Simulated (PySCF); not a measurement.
Geometry relaxation of BH3

- system: BH3 (borane), SMILES B
- method: PBE0-D3(BJ)/def2-SVP geometry optimisation, gas phase (PySCF 2.14.0)

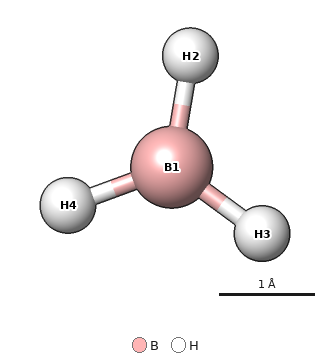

Fig. 1: The starting structure (ball-and-stick view, seen on its broad side; atoms are numbered from 1 in the order of the input).

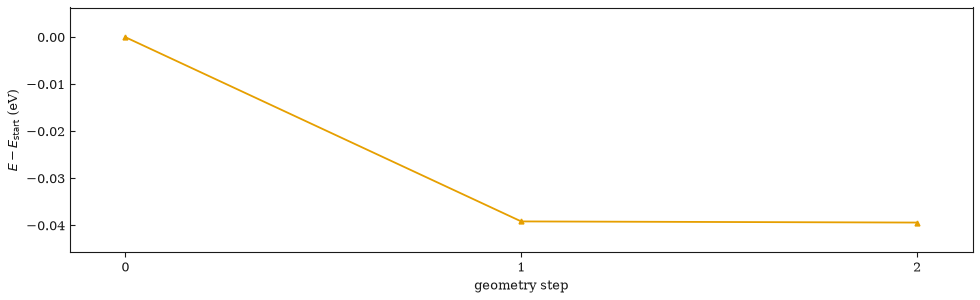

Fig. 2: Progress of the relaxation, step by step (steps are counted from 0).

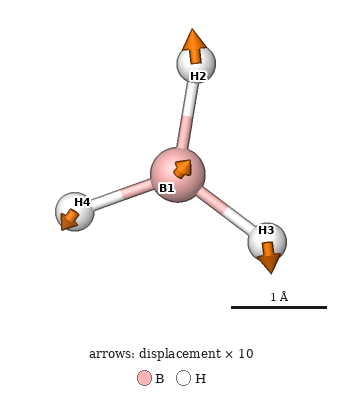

Fig. 3: The starting structure with the displacements as orange arrows, magnified 10 times (ball-and-stick view, seen at a tilt). The two geometries are laid on each other by the best rigid fit. The atom that moves furthest after the best rigid fit is H2 (0.038 Å). By element the largest moves are H 0.038 Å, B 0.024 Å. Among the contacts that change: B1–H4 1.165 → 1.207 Å, B1–H3 1.184 → 1.206 Å, B1–H2 1.189 → 1.207 Å. Among the angles that change: H3–B1–H4 123.6° → 120.1°, H2–B1–H3 116.8° → 120.2°. Over 2 geometry steps the energy falls by 0.039 eV. The largest force component goes from 0.94 to 0.021 eV/Å. (Atoms are counted from 1 in the order of the input.)

The input that produced these results follows, with the program's output.

Input file
```
{"job": {"xc": "PBE0", "basis": "def2-SVP", "d3": "d3bj", "grid": 1, "shake": 0.01, "kind": "geom"}, "charge": 0, "multiplicity": 1}
B      0.023110    -0.024300    -0.001440
H     -0.148180     1.152220    -0.014050
H     -0.945370    -0.704440    -0.026370
H      1.108430    -0.448850     0.008860
```

The first line tells a small driver script what to run in PySCF; the rest is the geometry in Å.

Command:
```bash
OMP_NUM_THREADS=1 python <driver script> task.json out
```

Output
```
step   0  E = -26.53445865  max force = 0.018234
step   1  E = -26.53589682  max force = 0.001779
step   2  E = -26.53590573  max force = 0.000411
optimisation converged
```

Trajectory as extended XYZ (Å, eV, eV/Å), 3 frames, from step=0 to step=2
```
4
Properties=species:S:1:pos:R:3:forces:R:3 step=0 energy=-722.03940
B     0.0231   -0.0243   -0.0014   -0.6044   0.5175  -0.0983
H    -0.1482    1.1522   -0.0140    0.0173   0.4853   0.0307
H    -0.9454   -0.7044   -0.0264   -0.3506  -0.5025   0.0243
H     1.1084   -0.4489    0.0089    0.9376  -0.5003   0.0433
4
Properties=species:S:1:pos:R:3:forces:R:3 step=1 energy=-722.07853
B    -0.0099   -0.0152   -0.0307    0.0915   0.0011   0.0032
H    -0.1745    1.1780   -0.0255   -0.0070   0.0548  -0.0005
H    -0.9629   -0.7507   -0.0479   -0.0339  -0.0535  -0.0014
H     1.1112   -0.4661   -0.0180   -0.0506  -0.0024  -0.0013
4
Properties=species:S:1:pos:R:3:forces:R:3 step=2 energy=-722.07877
B    -0.0101   -0.0141   -0.0302    0.0211   0.0127  -0.0042
H    -0.1724    1.1816   -0.0256   -0.0125  -0.0038   0.0013
H    -0.9620   -0.7549   -0.0481   -0.0033   0.0005   0.0015
H     1.1084   -0.4666   -0.0181   -0.0052  -0.0094   0.0014
```

Summary

```csv
quantity,value
outcome,converged
total energy,−26.535906 hartree
dipole moment,0.00 D
point group,D3h
hardware,"1 CPU thread, shared host"
wall time,0.69 s
peak memory,0.23 GiB
```

Hardware: one thread of Arm Neoverse V2. The machine was shared with other jobs.
